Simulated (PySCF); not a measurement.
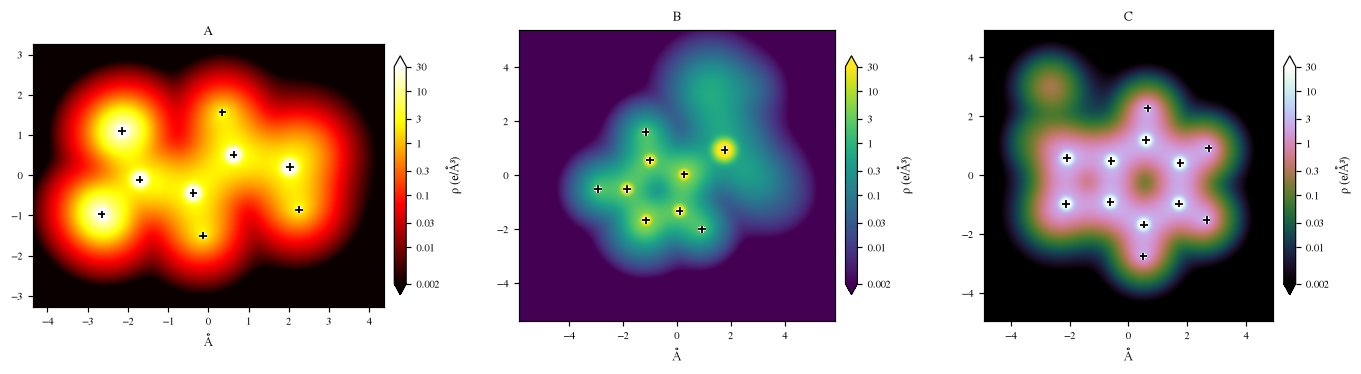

The electron density of 3 systems, each on a plane through atoms (crosses mark nuclei in the plane).

These are results of PBE0/pcSseg-1, SCF density, gas phase, non-relativistic (PySCF), not measurements.

System 1: C$_{4}$H$_{7}$N$_{4}$PSi, the plane of atoms N6, C10 and N9. Geometry: GFN2-xTB.

```xyz
17

N    -2.6324    0.1341   -2.1713
C    -1.9749    0.0491   -1.2378
Si   -0.9958   -0.0650    0.3658
N    -1.2766   -1.5146    1.2382
P    -1.2744    1.6351    1.7917
N     0.6591   -0.0896   -0.2009
C     1.7513    0.4372    0.4462
C     2.8377    0.1462   -0.3151
N     2.4499   -0.5516   -1.4227
C     1.1651   -0.6734   -1.3265
H    -1.0139   -2.4118    0.8635
H    -2.0523   -1.5973    1.8735
H    -2.6480    1.7037    1.6292
H    -1.0485    2.6293    0.8517
H     1.6415    0.9606    1.3753
H     3.8686    0.3859   -0.1500
H     0.5366   -1.1659   -2.0409
```

System 2: C$_{4}$H$_{5}$F$_{2}$ (SMILES C[CH+]C=C(F)F) (charge +1), the plane of atoms C3, C4 and F6. Geometry: GFN2-xTB.

```yaml
atoms:
  - { symbol: C, position_ang: [-1.6650, 0.1960, -0.4534] }
  - { symbol: C, position_ang: [-0.2349, 0.2803, -0.4041] }
  - { symbol: C, position_ang: [0.5481, -0.3534, 0.5502] }
  - { symbol: C, position_ang: [1.9175, -0.2581, 0.5561] }
  - { symbol: F, position_ang: [2.6623, -0.8326, 1.4264] }
  - { symbol: F, position_ang: [2.6032, 0.4097, -0.3058] }
  - { symbol: H, position_ang: [-2.0952, 1.2080, -0.4454] }
  - { symbol: H, position_ang: [-2.1058, -0.4153, 0.3297] }
  - { symbol: H, position_ang: [-1.9811, -0.1570, -1.4459] }
  - { symbol: H, position_ang: [0.2615, 0.8785, -1.1645] }
  - { symbol: H, position_ang: [0.0948, -0.9534, 1.3308] }
```

System 3: C$_{9}$H$_{9}$FO, the plane of atoms C9, C10 and H20. Geometry: GFN2-xTB.

```
atom    x (Å)    y (Å)    z (Å)
   C   2.7323   1.0214  -0.1832
   O   2.2398  -0.2934  -0.3868
   C   1.1890  -0.6475   0.4157
   F   1.6306  -0.7396   1.7358
   C   0.4408  -1.9228  -0.0652
   C  -0.7837  -1.0493  -0.1735
   C  -2.1101  -1.0406  -0.5242
   C  -2.7637   0.1842  -0.3832
   C  -2.1165   1.3151   0.0898
   C  -0.7674   1.3015   0.4464
   C  -0.1317   0.0945   0.2906
   H   3.0423   1.1656   0.8551
   H   3.5916   1.1203  -0.8422
   H   1.9744   1.7648  -0.4479
   H   0.3924  -2.7043   0.6897
   H   0.8304  -2.3224  -0.9986
   H  -2.6303  -1.9142  -0.8857
   H  -3.8096   0.2534  -0.6460
   H  -2.6735   2.2357   0.1852
   H  -0.2820   2.1883   0.8253
```

Question: Match each panel to its system.

Answer: Panel A is system 2, C$_{4}$H$_{5}$F$_{2}$: the plane holds C, F and H. C–F (1.28 Å): ρ is about 2.7 e/Å³ halfway. Panel B is system 1, C$_{4}$H$_{7}$N$_{4}$PSi: the plane holds Si, N, C and H. C–C (1.36 Å): the density is about 2.2 e/Å³ at the midpoint. Panel C is system 3, C$_{9}$H$_{9}$FO: the plane holds C and H. C–C (1.37 Å): ρ at the midpoint is about 2.1 e/Å³.

Timing: 3 timed runs behind this (PBE0/pcSseg-1 NMR shielding; inputs of 11 to 20 atoms) needed 8.8 s to 2.8 min of wall time each, on one thread of Intel Xeon 6975P-C (where recorded). Some hosts were shared with other jobs, which can slow a run.
